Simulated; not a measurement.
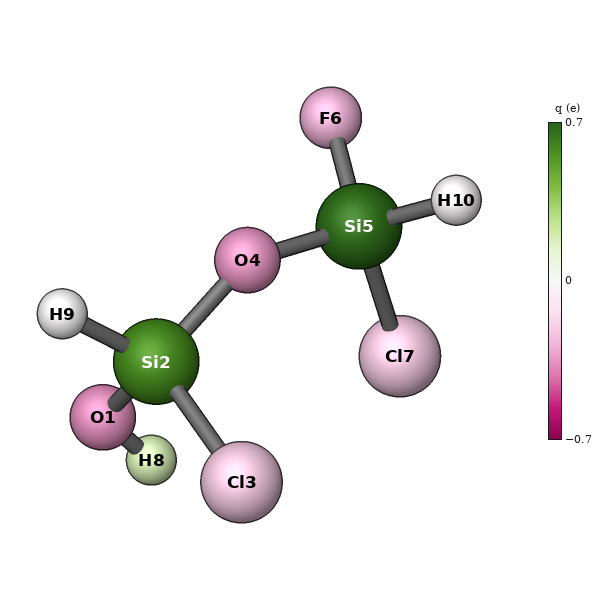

Atoms are coloured by their Mulliken charges. The geometry was computed by an optimisation with PBE0-D4/def2-TZVP. No frequency run is at hand to confirm it as a minimum. Properties computed with RKS ωB97M-V/def2-TZVPP.

**Which atom carries the highest charge (most positive or least negative)?**

Si5 (0.66 e).

**And the lowest?**

O1 (−0.36 e).

List the Mulliken charges.

```csv
atom,value (e)
O1,−0.36
Si2,0.58
Cl3,−0.21
O4,−0.35
Si5,0.66
F6,−0.28
Cl7,−0.21
H8,0.19
H9,−0.01
H10,−0.02
```

Mulliken values depend strongly on the basis set and can even reverse the polarity of a bond.

Timing: the wB97M-V/def2-TZVPP single point behind this (10 atoms in its input) took 3.7 s of wall time on one NVIDIA H100 GPU, with 2 threads of AMD EPYC 7R13. The host and GPU were shared, and the program was a development build.
